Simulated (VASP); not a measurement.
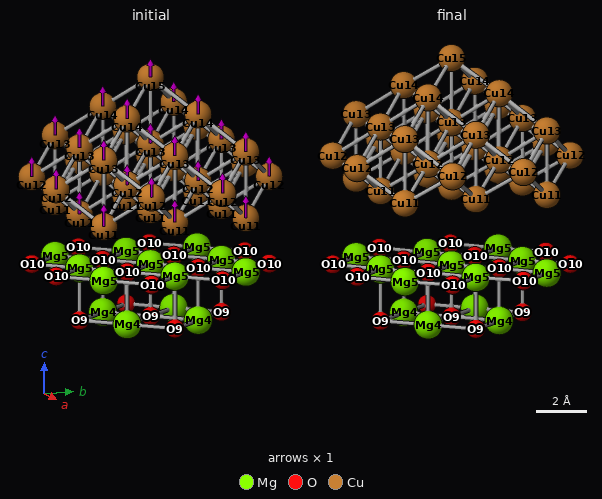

The structure of a slab of composition MgCu$_{2}$O before (left) and after (right) a relaxation, at one scale. The purple arrows give the displacements, at their true length.

Style: ball-and-stick. Shown: the atoms within 5.8 Å of the atom that moves most (axes of the 2 × 2 repeat of the cell, outlined in the plane, without the vacuum), slightly off an axis.

The run lets the atoms move in a fixed cell.

Theory: Kohn-Sham DFT of a periodic cell, PBE, VASP PAW PBE potentials, recommended in VASP.

The input:
```
ALGO     = Fast           # electronic algorithm
EDIFF    = 1E-7           # SCF threshold, eV
EDIFFG   = -0.01          # ionic threshold
ENCUT    = 520            # plane-wave cutoff, eV
GGA      = PE             # functional
IBRION   = 2              # ionic algorithm
ISIF     = 2              # what is computed and relaxed
ISMEAR   = 1              # smearing method
KPAR     = 8            
LASPH    = True           # aspherical terms in the spheres
LCHARG   = False          # write CHGCAR
LREAL    = False          # projectors in reciprocal space
LWAVE    = False          # write WAVECAR
NELM     = 80             # most SCF steps
NSW      = 40             # ionic steps
PREC     = Accurate       # precision mode
SIGMA    = 0.2            # smearing width, eV
```

Command:
```bash
cat potpaw_PBE.64/Mg/POTCAR potpaw_PBE.64/O/POTCAR potpaw_PBE.64/Cu/POTCAR > POTCAR
mpirun -np 8 vasp_std > vasp.out
```

**Describe what moved and what it gained.**

The relaxation stopped without meeting its thresholds, so the last structure isn't shown to be converged. After 39 geometry steps the energy has fallen by 1.591 eV per cell of the calculation. Largest force component: 2.9 eV/Å at the start, 0.04 eV/Å at the end. The largest moves, 0.94 Å, are those of Cu11 and Cu16. Cu11 goes along the normal (+c). Largest moves by element: Cu 0.94 Å, Mg 0.04 Å, O 0.02 Å. The cell stays as it was. Some distances before and after: Mg5–Cu11 2.200 → 3.184 Å, Cu11–Cu13 2.700 → 2.616 Å, Cu11–Cu12 2.519 → 2.476 Å, Mg5–O9 2.127 → 2.102 Å. Among the angles between lasting bonds that change: Cu14–Cu15–Cu14 115.2° → 118.3°.

Cost: the PBE relaxation behind this (20 atoms in its input) lasted 2.4 h of wall time on 8 MPI ranks of Intel Xeon Platinum 8488C (Sapphire Rapids). The host was shared, so the time is rough.
